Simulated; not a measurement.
# hcp Ru(0001) / hcp Re(0001) interface: specific resistance, part 3 of 3

Aim: the specific resistance of the hcp Ru(0001) / hcp Re(0001) interface.

unnamed code; plane-wave DFT, PBE, PAW files; ballistic transport by layer matching (Landauer), zero bias; PAW set soft_1 (the session's first sound run).

So far, T over the leads' mean channel count: step 3 (resistance: PBE) 0.659; step 5 (least span asked of the mesh across the current 40 Å, PBE) 0.673; step 7 (LDA) 0.662; step 9 (r2SCAN) 0.652; step 11 (in plane spacing 2.7058 Å, lattice of Ru, PBE) 0.634.

**12. Transmission: PBE on the upper metal's lattice, in plane spacing 2.7608 Å, lattice of Re**

And the upper metal's lattice, which puts it on the lower one. To save time only the energies from -0.06 to 0.06 eV are solved. The mesh is 52×52 and the cutoff, the files' own for this level, 420 eV.

This step: plane-wave DFT, PBE, PAW files; ballistic transport by layer matching (Landauer), zero bias; PAW set soft_1.

The cell differs from the one that the last finished run ended in (a 2.706 → 2.761 Å, b 2.706 → 2.761 Å, c 53.539 → 51.427 Å).

Input file input.yaml:

```yaml
crystal:
  lattice:
    - [2.7608, 0.0, 0.0]
    - [-1.3804, 2.3909229348, 0.0]
    - [0.0, 0.0, 51.4271604127]
  atoms:
    - { symbol: Ru, position: [0.0, 0.0, 0.0194449779] }
    - { symbol: Ru, position: [0.3333333333, 0.6666666667, 0.0594335109] }
    - { symbol: Ru, position: [0.0, 0.0, 0.0994220439] }
    - { symbol: Ru, position: [0.3333333333, 0.6666666667, 0.1394105769] }
    - { symbol: Ru, position: [0.0, 0.0, 0.1793991099] }
    - { symbol: Ru, position: [0.3333333333, 0.6666666667, 0.2193876429] }
    - { symbol: Ru, position: [0.0, 0.0, 0.2593761759] }
    - { symbol: Ru, position: [0.3333333333, 0.6666666667, 0.2993647089] }
    - { symbol: Ru, position: [0.0, 0.0, 0.3393532419] }
    - { symbol: Ru, position: [0.3333333333, 0.6666666667, 0.3793417749] }
    - { symbol: Ru, position: [0.0, 0.0, 0.4193303079] }
    - { symbol: Ru, position: [0.3333333333, 0.6666666667, 0.4593188409] }
    - { symbol: Re, position: [0.0, 0.0, 0.5009855076] }
    - { symbol: Re, position: [0.3333333333, 0.6666666667, 0.5443303079] }
    - { symbol: Re, position: [0.0, 0.0, 0.5876751082] }
    - { symbol: Re, position: [0.3333333333, 0.6666666667, 0.6310199086] }
    - { symbol: Re, position: [0.0, 0.0, 0.6743647089] }
    - { symbol: Re, position: [0.3333333333, 0.6666666667, 0.7177095093] }
    - { symbol: Re, position: [0.0, 0.0, 0.7610543096] }
    - { symbol: Re, position: [0.3333333333, 0.6666666667, 0.8043991099] }
    - { symbol: Re, position: [0.0, 0.0, 0.8477439103] }
    - { symbol: Re, position: [0.3333333333, 0.6666666667, 0.8910887106] }
    - { symbol: Re, position: [0.0, 0.0, 0.9344335109] }
    - { symbol: Re, position: [0.3333333333, 0.6666666667, 0.9777783113] }
kpoints:
  mp_grid: { grid: [16, 16, 1] }
hamiltonian:
  xc: pbe
  pseudopotentials: { kind: paw, paw: { folder: soft_1 } }
scf:
  occupations: { method: fermi_dirac, width: 0.1 }
output:
  transmission:
    leads: [[5, 7], [17, 19]]
    kmesh: [52, 52]
    e_range: [-0.06, 0.06]
    de: 0.04
  write_potential: true
  write_density: true
  volumetric_format: npy
```

Started as:

```sh
$ dft run input.yaml --threads 4 --pin off --max-ram 15360MiB --backend cpu --events-out ev --progress --plain --runs-dir out
```

Numbers of over 12 decimals in the logs are rounded to 6 here.

Output:

```text
[...]
Crystal: 24 atoms, lattice volume = 339.463 Å³
Basis set: ecut = 420 eV, 6633 PW (Γ)
Bands: 224, of which v1, the nominal top of the filled ones, is band 186 counted from 1 (185 counted from 0)
Symmetry: 12 space group operations
[...]
k-points: 30 of 256
[...]
SCF iter   1: F=—  HF=-201005.772892 eV  |F-HF|=—  |Δ(HF+E_count)|=         —  Δρ=1.72e-1  dr2=6.08e3  ethr=3.10e-3  ⟨swp⟩=5.0  Hψ=21031  notcnv=0  defer=12
[...]
SCF iter  11: F=-200976.285715 eV  HF=-200976.285715 eV  |F-HF|=4.74e-8  |Δ(HF+E_count)|=   3.61e-9  Δρ=4.55e-7  dr2=4.77e-8  ethr=2.69e-11  ⟨swp⟩=5.6  Hψ=16182  notcnv=0
SCF 1 converged in 11 iterations: F = -200976.285715 eV  dr2 = 4.77e-8
[...]
transmission: 1441 of 14364 steps passed
transmission: 2874 of 14364 steps passed
[...]
transmission: 14364 of 14364 steps passed
SCF converged after 11 iterations
Free energy (F): -200976.285715 eV
[...]
Internal energy: -200975.642390 eV  (E = F + TS)
E sigma→0 (E₀):  -200975.964053 eV
Entropy (-TS):   -0.643326 eV (-26.805 meV/atom)
Fermi energy:    23.712752 eV
[...]
--- Band table (eV; the first three rows and the last of 30) ---
  k-point 0: bands = [... 182 lower, 22.4452, 22.6135, 22.6135, 22.7375, 22.7375, 22.8020, 22.8020, 22.9301, ... 34 higher]
  k-point 1: bands = [... 182 lower, 22.5523, 22.5564, 22.6075, 22.6797, 22.7487, 22.7753, 22.7870, 22.9312, ... 34 higher]
  k-point 2: bands = [... 182 lower, 22.5720, 22.6371, 22.6757, 22.6804, 22.7679, 22.8121, 22.9055, 22.9315, ... 34 higher]
  k-point 29: bands = [... 182 lower, 23.6668, 24.1335, 24.1355, 24.6853, 24.6870, 24.7117, 24.7164, 24.7634, ... 34 higher]
--- Transmission ---
  basis      : 55 plane waves across, 57 finite elements along
  points     : 252, standing for a mesh of 52 x 52
[...]
channels       : 1.462278e0 a spin
[...]
slowest decay  : 0.0180 /Å at (0.3269, 0.0000)
[...]
channels       : 1.308432e0 a spin
[...]
slowest decay  : 0.0089 /Å at (0.1346, 0.0769)
  junction   : crystal 0 to crystal 1, 13.01 to 35.10 Å
    transmission   : 9.485152e-1 a spin
[...]
```

The job ended after 1.8 min (4 threads of Arm Neoverse V1, shared host; peak memory 2.6 GiB; 6.7 min of CPU time).

This step gave:

```
free energy                        : -200976.2857 eV
energy at zero smearing            : -200975.9641 eV
Fermi energy                       : 23.71 eV
cell area                          : 6.601 Å²
step of the lead's potential       : 0.5 meV
step of the upper lead's potential : 2.3 meV
```

Per spin. The transmission, zone mean by energy, zero at the Fermi level:

```csv
energy (eV),"transmission, zone mean"
-0.0600,0.951
-0.0200,0.949
0.0200,0.958
0.0600,0.956
```

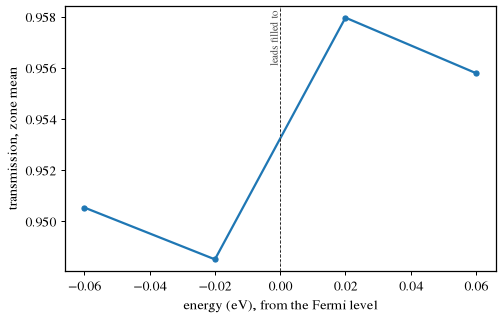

Transmission, zone mean, plotted against energy.

Over the solved energies the transmission per spin lies between 0.949 and 0.958, out of 1.45 channels of the lead on average (up to 1.46).

**13. Resistance: PBE on the upper metal's lattice**

This step: plane-wave DFT, PBE, PAW files; ballistic transport by layer matching (Landauer), zero bias; specific resistance of one interface, 1/T less the mean of the leads' 1/N; PAW set soft_1.

This step gave:

| Quantity | Value |
| --- | --- |
| area resistance | 0.2744 fΩ m² |
| T over the leads' mean channel count | 0.6910 |
| twice the interface resistance (2AR, or 2AR* for magnets) | 0.5489 fΩ m² |

Twice the interface resistance is 0.549 fΩ m² here, against 0.626 in the first run; 69.1 % of the two leads' mean channel count pass, 65.9 % before.

**14. Transmission: PBE with spin-orbit coupling, k-mesh 13×13×1, least span asked of the mesh across the current 70 Å**

Heavy elements are present, so the run is repeated with two-component spinors; it costs several times more and takes a coarser mesh. To save time only the energies from -0.04 to 0.04 eV are solved. The mesh is 30×30 and the cutoff, the files' own for this level, 420 eV.

This step: plane-wave DFT, PBE, fully relativistic PAW files, spin-orbit coupling; ballistic transport by layer matching (Landauer), zero bias; PAW set soft_1.

Input file input.yaml:

```yaml
crystal:
  lattice:
    - [2.7333, 0.0, 0.0]
    - [-1.36665, 2.3671072362, 0.0]
    - [0.0, 0.0, 52.467193596]
  atoms:
    - { symbol: Ru, position: [0.0, 0.0, 0.019059529] }
    - { symbol: Ru, position: [0.3333333333, 0.6666666667, 0.059048062] }
    - { symbol: Ru, position: [0.0, 0.0, 0.099036595] }
    - { symbol: Ru, position: [0.3333333333, 0.6666666667, 0.139025128] }
    - { symbol: Ru, position: [0.0, 0.0, 0.179013661] }
    - { symbol: Ru, position: [0.3333333333, 0.6666666667, 0.219002194] }
    - { symbol: Ru, position: [0.0, 0.0, 0.258990727] }
    - { symbol: Ru, position: [0.3333333333, 0.6666666667, 0.29897926] }
    - { symbol: Ru, position: [0.0, 0.0, 0.338967793] }
    - { symbol: Ru, position: [0.3333333333, 0.6666666667, 0.378956326] }
    - { symbol: Ru, position: [0.0, 0.0, 0.418944859] }
    - { symbol: Ru, position: [0.3333333333, 0.6666666667, 0.458933392] }
    - { symbol: Re, position: [0.0, 0.0, 0.5006000587] }
    - { symbol: Re, position: [0.3333333333, 0.6666666667, 0.543944859] }
    - { symbol: Re, position: [0.0, 0.0, 0.5872896593] }
    - { symbol: Re, position: [0.3333333333, 0.6666666667, 0.6306344597] }
    - { symbol: Re, position: [0.0, 0.0, 0.67397926] }
    - { symbol: Re, position: [0.3333333333, 0.6666666667, 0.7173240603] }
    - { symbol: Re, position: [0.0, 0.0, 0.7606688607] }
    - { symbol: Re, position: [0.3333333333, 0.6666666667, 0.804013661] }
    - { symbol: Re, position: [0.0, 0.0, 0.8473584614] }
    - { symbol: Re, position: [0.3333333333, 0.6666666667, 0.8907032617] }
    - { symbol: Re, position: [0.0, 0.0, 0.934048062] }
    - { symbol: Re, position: [0.3333333333, 0.6666666667, 0.9773928624] }
kpoints:
  mp_grid: { grid: [13, 13, 1] }
hamiltonian:
  xc: pbe
  pseudopotentials: { kind: paw_fr, paw: { folder: soft_1 } }
scf:
  occupations: { method: fermi_dirac, width: 0.1 }
output:
  transmission:
    leads: [[5, 7], [17, 19]]
    kmesh: [30, 30]
    e_range: [-0.04, 0.04]
    de: 0.04
magnetization:
  noncollinear: true
  spin_orbit: true
```

Output:

```text
[...]
non-collinear run that drives no moment, with spin-orbit: no starting moment large enough to seed its density (crystal.atoms[].spin), no starting occupations that ask for one, no magnetisation constraint and no magnetic field, so the semilocal B_xc is pinned to zero
Crystal: 24 atoms, lattice volume = 339.463 Å³
Basis set: ecut = 420 eV, 6685 PW (Γ)
Bands: 448, of which v1, the nominal top of the filled ones, is band 372 counted from 1 (371 counted from 0)
Symmetry: 12 space group operations + 12 with time reversal
[...]
k-points: 21 of 169
Projection manifold: j_resolved (fully-relativistic pseudo-atomic orbitals)
[...]
SCF iter   1: F=—  HF=-201347.379925 eV  |F-HF|=—  |Δ(HF+E_count)|=         —  Δρ=1.70e-1  dr2=5.78e3  dr2_m=0.00e0 (ungated)  ethr=3.10e-3  |M|=0.00e0 ∫|m|=0.00e0 μB  |m|>n=0.0e0 m-floor=0.0e0 τ_xc=0.0e0  β_m=0.30  ⟨swp⟩=5.1  Hψ=21096  notcnv=0  defer=34
[...]
spin=Noncollinear: Kerker preconditioning applied to the charge; magnetization (m_x, m_y, m_z) channels mix plain (no charge-response kernel on spin).
SCF iter   2: F=—  HF=-201324.591654 eV  |F-HF|=—  |Δ(HF+E_count)|=    2.28e1  Δρ=7.60e-2  dr2=8.14e2  dr2_m=0.00e0 (ungated)  ethr=3.10e-3  |M|=0.00e0 ∫|m|=0.00e0 μB  |m|>n=0.0e0 m-floor=0.0e0 τ_xc=0.0e0  β_m=0.39  ⟨swp⟩=2.1  Hψ=9244  notcnv=0  defer=270
[...]
SCF iter  15: F=-201318.685897 eV  HF=-201318.685897 eV  |F-HF|=6.73e-8  |Δ(HF+E_count)|=   2.10e-8  Δρ=2.71e-6  dr2=7.21e-8  dr2_m=0.00e0 (ungated)  ethr=2.69e-11  |M|=0.00e0 ∫|m|=0.00e0 μB  |m|>n=0.0e0 m-floor=0.0e0 τ_xc=0.0e0  ⟨swp⟩=5.5  Hψ=13044  notcnv=0
SCF 1 converged in 15 iterations: F = -201318.685897 eV  dr2 = 7.21e-8
[...]
transmission: 520 of 5187 steps passed
transmission: 1058 of 5187 steps passed
[...]
transmission: 5187 of 5187 steps passed
SCF converged after 15 iterations
Magnetization: |M| = 0.0000 μB,  M = (+0.0000, +0.0000, +0.0000) μB
Absolute magnetization: 0.0000 μB (∫|m|)
  site 0: m = (+0.0000, +0.0000, +0.0000) μB, |m| = 0.0000 μB  (R = 1.08 Å)
  site 1: m = (+0.0000, +0.0000, +0.0000) μB, |m| = 0.0000 μB  (R = 1.08 Å)
  site 2: m = (+0.0000, +0.0000, +0.0000) μB, |m| = 0.0000 μB  (R = 1.08 Å)
  site 3: m = (+0.0000, +0.0000, +0.0000) μB, |m| = 0.0000 μB  (R = 1.08 Å)
  site 4: m = (+0.0000, +0.0000, +0.0000) μB, |m| = 0.0000 μB  (R = 1.08 Å)
  site 5: m = (+0.0000, +0.0000, +0.0000) μB, |m| = 0.0000 μB  (R = 1.08 Å)
  site 6: m = (+0.0000, +0.0000, +0.0000) μB, |m| = 0.0000 μB  (R = 1.08 Å)
  site 7: m = (+0.0000, +0.0000, +0.0000) μB, |m| = 0.0000 μB  (R = 1.08 Å)
  site 8: m = (+0.0000, +0.0000, +0.0000) μB, |m| = 0.0000 μB  (R = 1.08 Å)
  site 9: m = (+0.0000, +0.0000, +0.0000) μB, |m| = 0.0000 μB  (R = 1.08 Å)
  site 10: m = (+0.0000, +0.0000, +0.0000) μB, |m| = 0.0000 μB  (R = 1.08 Å)
  site 11: m = (+0.0000, +0.0000, +0.0000) μB, |m| = 0.0000 μB  (R = 1.08 Å)
  site 12: m = (+0.0000, +0.0000, +0.0000) μB, |m| = 0.0000 μB  (R = 1.11 Å)
  site 13: m = (+0.0000, +0.0000, +0.0000) μB, |m| = 0.0000 μB  (R = 1.13 Å)
  site 14: m = (+0.0000, +0.0000, +0.0000) μB, |m| = 0.0000 μB  (R = 1.13 Å)
  site 15: m = (+0.0000, +0.0000, +0.0000) μB, |m| = 0.0000 μB  (R = 1.13 Å)
  site 16: m = (+0.0000, +0.0000, +0.0000) μB, |m| = 0.0000 μB  (R = 1.13 Å)
  site 17: m = (+0.0000, +0.0000, +0.0000) μB, |m| = 0.0000 μB  (R = 1.13 Å)
  site 18: m = (+0.0000, +0.0000, +0.0000) μB, |m| = 0.0000 μB  (R = 1.13 Å)
  site 19: m = (+0.0000, +0.0000, +0.0000) μB, |m| = 0.0000 μB  (R = 1.13 Å)
  site 20: m = (+0.0000, +0.0000, +0.0000) μB, |m| = 0.0000 μB  (R = 1.13 Å)
  site 21: m = (+0.0000, +0.0000, +0.0000) μB, |m| = 0.0000 μB  (R = 1.13 Å)
  site 22: m = (+0.0000, +0.0000, +0.0000) μB, |m| = 0.0000 μB  (R = 1.13 Å)
  site 23: m = (+0.0000, +0.0000, +0.0000) μB, |m| = 0.0000 μB  (R = 1.11 Å)
Free energy (F): -201318.685897 eV
[...]
Internal energy: -201318.052799 eV  (E = F + TS)
E sigma→0 (E₀):  -201318.369348 eV
Entropy (-TS):   -0.633098 eV (-26.379 meV/atom)
Fermi energy:    23.789078 eV
[...]
--- Band table (eV; the first three rows and the last of 21) ---
  k-point 0: bands = [... 368 lower, 22.6343, 22.6343, 22.7553, 22.7553, 22.8012, 22.8012, 22.8827, 22.8827, ... 72 higher]
  k-point 1: bands = [... 368 lower, 22.6364, 22.6364, 22.6621, 22.6621, 22.7625, 22.7625, 22.8367, 22.8367, ... 72 higher]
  k-point 2: bands = [... 368 lower, 22.8153, 22.8153, 22.8194, 22.8194, 22.8706, 22.8706, 22.8974, 22.8974, ... 72 higher]
  k-point 20: bands = [... 368 lower, 24.1540, 24.1540, 24.6270, 24.6270, 24.6370, 24.6370, 24.6959, 24.6959, ... 72 higher]
--- Transmission ---
  basis      : 55 plane waves across, 57 finite elements along
  points     : 91, standing for a mesh of 30 x 30
[...]
channels       : 2.697778e0 of both spins
[...]
slowest decay  : 0.0631 /Å at (0.3000, 0.0333)
[...]
channels       : 1.928889e0 of both spins
[...]
slowest decay  : 0.0033 /Å at (0.2333, 0.0333)
  junction   : crystal 0 to crystal 1, 13.24 to 34.92 Å
    transmission   : 1.283049e0 of both spins
[...]
```

The job ended after 12 min (4 threads; peak memory 9.1 GiB).

Numbers from this step:

```
free energy                        : -201318.6859 eV
energy at zero smearing            : -201318.3693 eV
Fermi energy                       : 23.79 eV
cell area                          : 6.470 Å²
step of the lead's potential       : 3 meV
step of the upper lead's potential : 5.3 meV
```

Both spins together. Transmission, zone mean against energy, zero at the Fermi level:

| energy (eV) | transmission, zone mean |
| --- | --- |
| -0.0400 | 1.29 |
| 0.0000 | 1.28 |
| 0.0400 | 1.23 |

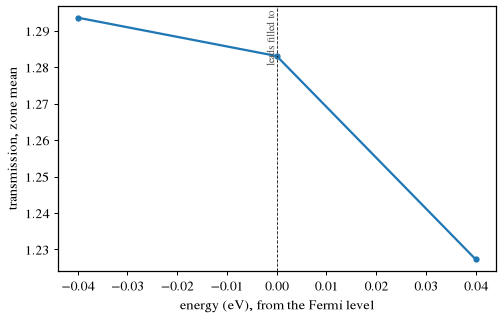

Transmission, zone mean against energy.

Over the solved energies the transmission, both spins together, lies between 1.23 and 1.29, out of 2.72 channels of the lead on average (up to 2.75).

**15. Resistance: PBE with spin-orbit coupling**

This step: plane-wave DFT, PBE, fully relativistic PAW files, spin-orbit coupling; ballistic transport by layer matching (Landauer), zero bias; specific resistance of one interface, 1/T less the mean of the leads' 1/N; PAW set soft_1.

This step gave:

```
area resistance                                           : 0.5706 fΩ m²
T over the leads' mean channel count                      : 0.5486
twice the interface resistance (2AR, or 2AR* for magnets) : 1.141 fΩ m²
```

Twice the interface resistance is 1.14 fΩ m² here, against 0.626 in the first run; 54.9 % of the two leads' mean channel count pass, 65.9 % before.

**16. Outcome**

```
2AR, PBE                              : 0.626 fΩ m²
2AR, LDA                              : 0.616 fΩ m²
2AR, r2SCAN                           : 0.647 fΩ m²
2AR, PBE on the lower metal's lattice : 0.682 fΩ m²
2AR, PBE on the upper metal's lattice : 0.549 fΩ m²
2AR, PBE with spin-orbit coupling     : 1.14 fΩ m²
```

One interface gives 2AR = 0.626 fΩ m² (PBE). The functionals span 0.616 to 0.647 fΩ m². A mesh a third as fine gives 0.579 against 0.626 fΩ m². With a misfit of 2 %, the choice of the common lattice gives 0.682 on the lower metal's and 0.549 fΩ m² on the upper one's. Spin-orbit coupling changes it from 0.63 to 1.1 fΩ m², on a coarser mesh. The formula assumes diffuse scattering between interfaces; layers sit on ideal sites at each metal's own atomic volume.

[Logs are printed without paths, hosts, clocks, repeated set-up lines and the standing remarks that a program may print on its own settings, such as how far it seeks lower states.]

[Hosts, paths, dates, database ids (printed as entryN), source tags and the programs' standing remarks are cut or masked in the printed files.]
